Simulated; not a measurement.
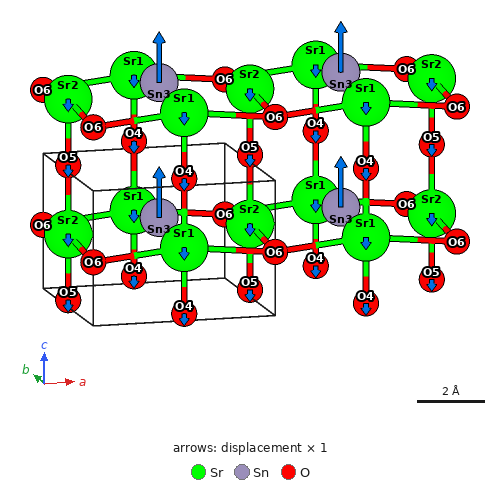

This is a relaxation of a crystal of Sr2SnO3 (a generated structure, set up in P4mm) (coarse preliminary run). The starting structure is drawn; blue arrows show the displacements (the part carried along by the change of the cell is left out), at their true length.

The picture is a ball-and-stick view of the cell of the calculation, repeated 2 × 1 × 2 with one cell outlined, seen slightly off an axis.

All numbers below come from DFT PBE, scalar-relativistic, plane waves, PAW. (plane-wave cutoff 420 eV; k-point mesh 4 × 4 × 4; occupations gaussian; smearing width 0.1 eV; no spin polarisation; cell and atoms relaxed; force threshold 0.04 eV/Å; at most 70 steps)

> Which element moves most?

Tin: up to 1.58 Å, against 0.40 Å for strontium.

> What happened in the run?

After 16 accepted moves (18 points after the start) the energy has fallen by 1274 meV per atom. Largest force component: 1.6 eV/Å at the start, 0.018 eV/Å at the end. Pressure: 11.96 GPa at the start and 0.06 GPa at the end. The SCF was repeated twice at an unchanged geometry on a basis and grid sized afresh for the cell, which shifted the energy by 22.4 meV per atom at most. Sn3 moves most relative to the cell: 1.58 Å along +c. Largest moves by element: Sn 1.58 Å, Sr 0.40 Å, O 0.39 Å. The drawn cell changes as follows: a = b 5.642 → 4.803 Å (−14.9 %), c 4.126 → 5.071 Å (+22.9 %); the volume changes by −10.9 %. Some distances before and after: Sn3–O4 3.323 → 2.409 Å, Sr1–Sr2 3.989 → 3.396 Å, Sr1–Sn3 2.842 → 3.403 Å, Sr1–O4 2.107 → 2.604 Å. New near contacts form: Sn3–O4 (3.32 → 2.41 Å), Sn3–O5 (3.32 → 2.41 Å). Bond angles that change, for instance: Sr1–O6–Sr1 168.4° → 177.6°, O6–Sr2–O6 168.4° → 177.6°, O5–Sr2–O6 84.2° → 91.2°. The space group stays P4mm (No. 99).

Limits of the set-up: the k-point mesh may be coarse for a cell with partly filled bands.

The PBE cell relaxation behind this (6 atoms in its input) needed 78 s on one thread of Intel Xeon 6975P-C (Granite Rapids), with a peak memory of 0.42 GiB. Command: `dft run input.yaml --threads 1 --pin off --max-ram 2560MiB --backend cpu --events-out ev --progress --plain --runs-dir out`. The host was shared, so the time is rough. The program was a development build.
